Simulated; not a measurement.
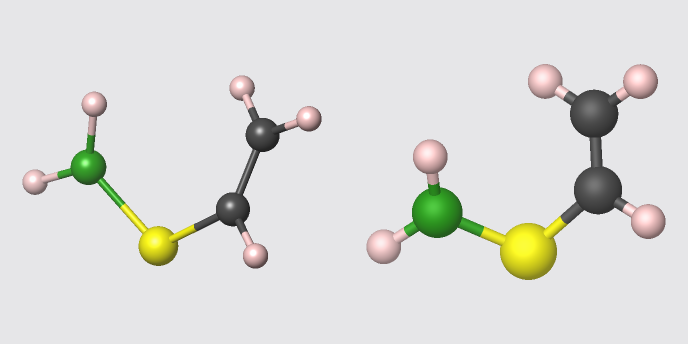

The same structure drawn twice, from different directions. Colours: boron green, carbon dark grey, sulfur yellow, hydrogen pink.

The computed structure is the end point of a PBE0-D4/def2-TZVP optimisation. No frequency run is at hand to confirm it as a minimum.

Question: Give the formula.

Answer: C2H5BS, 9 atoms: 2 carbon, 5 hydrogen, 1 boron and 1 sulfur.

Question: Count the bonded pairs by element.

Answer: 3 C–H, 2 B–H, 1 C–S, 1 B–S, 1 C–C. Sticks follow a distance rule.

Question: Which point group does it belong to?

Answer: C1.

Cost: the PBE0-D4/def2-TZVP run behind this (9 atoms in its input) took 41 s of wall time on 2 threads of Arm Neoverse V2. The host was shared, so the time is rough. The program was a development build.
